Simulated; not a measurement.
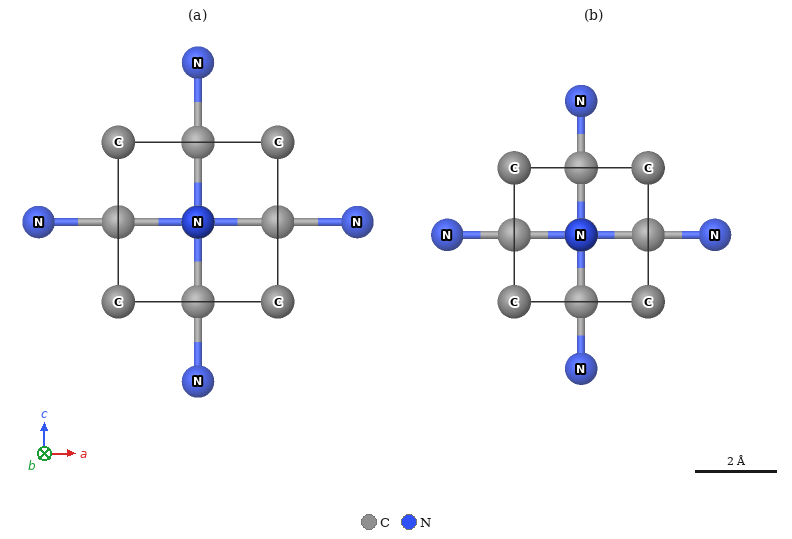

The structure of solid C₄N (a generated structure, set up in Pm-3m) (coarse preliminary run) before (left) and after (right) a relaxation, at one scale.

The picture is a ball-and-stick view of the cell of the calculation, seen along the b axis.

Computed with DFT PBE, scalar-relativistic, plane waves, PAW.

Input
```yaml
crystal:
  lattice:
    - [3.96888008, 0.0, 0.0]
    - [0.0, 3.96888008, 0.0]
    - [0.0, 0.0, 3.96888008]
  atoms:
    - { symbol: C, position: [0.0, 0.0, 0.0] }
    - { symbol: C, position: [0.5, 0.5, 0.0] }
    - { symbol: C, position: [0.5, 0.0, 0.5] }
    - { symbol: C, position: [0.0, 0.5, 0.5] }
    - { symbol: "N", position: [0.5, 0.5, 0.5] }
basis:
  ecutwfc: 420
kpoints:
  mp_grid: { grid: [4, 4, 4] }
hamiltonian:
  xc: pbe
scf:
  occupations: { method: gaussian, width: 0.1 }
  lower_state_search: "off"
output:
  forces: true
  stress: true
  eigenvalues: true
relax:
  adjacent_minimum: "off"
  f_tol: 0.04
  max_steps: 70
  cell: { stress_tol: 0.4 }
```

Launched with:
```bash
dft run input.yaml --threads 1 --pin off --max-ram 2560MiB --backend cpu --events-out ev --progress --plain --runs-dir out
```

Describe what moved and what it gained.

Answer. After 4 accepted moves (5 points after the start) the energy has fallen by 705 meV per atom. All forces vanish by symmetry, so only the cell relaxes. Pressure: −27.46 GPa at the start and −0.38 GPa at the end. The SCF was repeated once at an unchanged geometry on a basis and grid sized afresh for the cell, which shifted the energy by 3.1 meV per atom at most. No atom moves by more than 0.005 Å relative to the cell. The volume changes by −40.9 %, with a = b = c 3.969 → 3.331 Å (−16.1 %). Near-neighbour distances that change, for instance: C2–N5 1.984 → 1.666 Å. The space group stays Pm-3m (No. 221). Cost: 3.7 s on 1 thread of Intel(R) Xeon(R) Platinum 8488C (Sapphire Rapids), on a shared host, peak memory 0.35 GiB.

Limits of the set-up: the k-point mesh may be coarse for a cell with partly filled bands.
